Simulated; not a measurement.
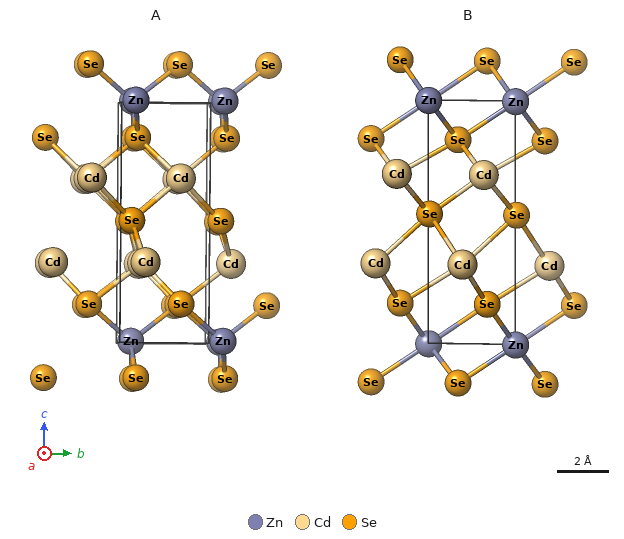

Two geometries of a crystal of ZnCd$_{2}$Se$_{3}$ (built on the CaSm2S3-164 type type), drawn at one scale. One is the start of a relaxation, the other its converged end. A ball-and-stick model of the cell of the calculation, seen along the a axis.

All numbers below come from DFT, PBEsol, plane waves, PAW. (plane-wave cutoff 420 eV; k-point mesh 6 × 6 × 2; occupations fermi dirac; smearing width 0.05 eV; no spin polarisation; cell and atoms relaxed; force threshold 0.01 eV/Å; at most 120 steps)

Which of the two is the end point?

Structure A is the relaxed one. Case: shaken. The largest move relative to the cell is that of a Se atom, 0.60 Å roughly along −b. Largest moves by element: Se 0.60 Å, Zn 0.58 Å, Cd 0.49 Å. The volume changes by +7.2 %, with a 3.862 → 4.027 Å (+4.3 %), b 3.977 → 4.027 Å (+1.3 %), c 9.639 → 9.517 Å (−1.3 %), α 90.1° → 89.7°, β 91.2° → 90.3°, γ 120.0° → 117.0°. Near-neighbour distances that change, for instance: Se–Zn 2.734 → 3.744 Å, Cd–Se 2.631 → 3.456 Å, Cd–Se 2.791 → 3.537 Å, Se–Zn 3.015 → 3.743 Å. Bonds break, among them: Se–Zn (2.73 → 3.74 Å). Bond angles that change, for instance: Zn–Se–Cd 84.6° → 123.2°, Se–Zn–Se 172.6° → 136.5°, Zn–Se–Cd 176.1° → 144.2°. The space group (tolerance 0.01 Å) goes from P1 (No. 1) to C2 (No. 5). After 13 accepted moves (15 points after the start) the energy has fallen by 155 meV per atom. Largest force component: 1.8 eV/Å at the start, 0.0026 eV/Å at the end. Pressure: 1.83 GPa at the start and 0.01 GPa at the end. The line search rejected the trial step at point 13 of the run. The SCF was repeated once at an unchanged geometry on a basis and grid sized afresh for the cell, which shifted the energy by 0.4 meV per atom at most.

Cost: the PBEsol relaxation behind this (6 atoms in its input) took 2.2 min of wall time on 2 threads of Intel Xeon Platinum 8488C (Sapphire Rapids), with a peak memory of 0.63 GiB. Command: `dft run input.yaml --threads 2 --pin off --max-ram 2211MiB --backend cpu --events-out ev --progress --plain --runs-dir out`. The host was shared with other jobs. The program was a development build.
